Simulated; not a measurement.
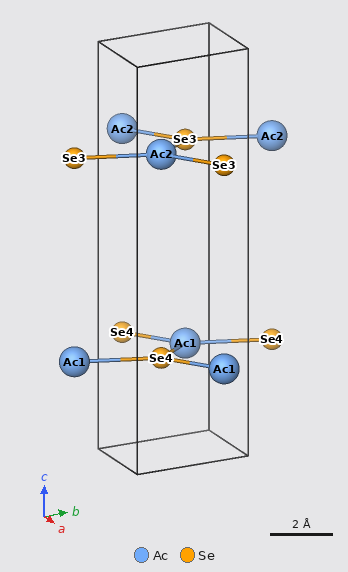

This is the input geometry for a relaxation of a crystal of AcSe (built on the hBN type) (coarse preliminary run). The picture is a ball-and-stick view of the cell of the calculation, seen slightly off an axis.

Case: volume 74.488 Å^3/atom.

The calculation used DFT PBEsol, scalar-relativistic, plane waves, PAW.

Input
```yaml
crystal:
  lattice:
    - [5.0570585122, 0.0, 0.0]
    - [-2.5285292561, 4.3795411399, 0.0]
    - [0.0, 0.0, 13.4529603396]
  atoms:
    - { symbol: Ac, position: [0.3333333333, 0.6666666667, 0.25] }
    - { symbol: Ac, position: [0.6666666667, 0.3333333333, 0.75] }
    - { symbol: Se, position: [0.3333333333, 0.6666666667, 0.75] }
    - { symbol: Se, position: [0.6666666667, 0.3333333333, 0.25] }
basis:
  ecutwfc: 600
  ecutrho_ratio: 5
kpoints:
  mp_grid: { grid: [4, 4, 2] }
hamiltonian:
  xc: pbesol
scf:
  occupations: { method: gaussian, width: 0.05 }
output:
  forces: true
  stress: true
  eigenvalues: true
relax:
  f_tol: 0.04
  max_steps: 40
  cell: { stress_tol: 0.4, fix: [volume] }
```

> Predict the outcome.

The energy falls by 25.6 meV per cell of the calculation in 1 accepted move (2 points after the start). All forces vanish by symmetry, so only the cell relaxes. Pressure: 0.00 GPa at the start and −0.66 GPa at the end. The SCF was repeated once at an unchanged geometry on a basis and grid sized afresh for the cell, which shifted the energy by less than 0.05 meV per cell of the calculation at most. No atom moves by more than 0.005 Å relative to the cell. The drawn cell changes at constant volume: a = b 5.057 → 5.111 Å (+1.1 %), c 13.453 → 13.169 Å (−2.1 %). Near-neighbour distances that change, for instance: Ac1–Se4 2.920 → 2.951 Å. The space group stays P6_3/mmc (No. 194). The run took of the order of 50 core-seconds on a shared host.

Step by step:

| step | E − E(0), meV/atom | pressure, GPa | note |
| --- | --- | --- | --- |
| 0 | 0.00 | 0.00 |  |
| 1 | -6.40 | -0.66 |  |
| 2 | -6.41 | -0.66 | same geometry, new basis |

Final geometry:

```
Ac Se
1.0
     5.11129    0.00000    0.00000
    -2.55565    4.42651    0.00000
     0.00000    0.00000   13.16899
Ac Se
2 2
Direct
  0.33333 0.66667 0.25000
  0.66667 0.33333 0.75000
  0.33333 0.66667 0.75000
  0.66667 0.33333 0.25000
```

The end point in the same view:

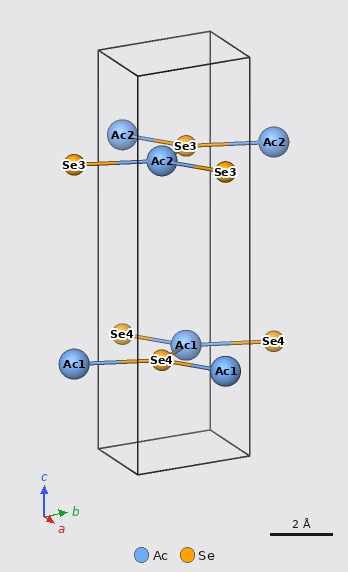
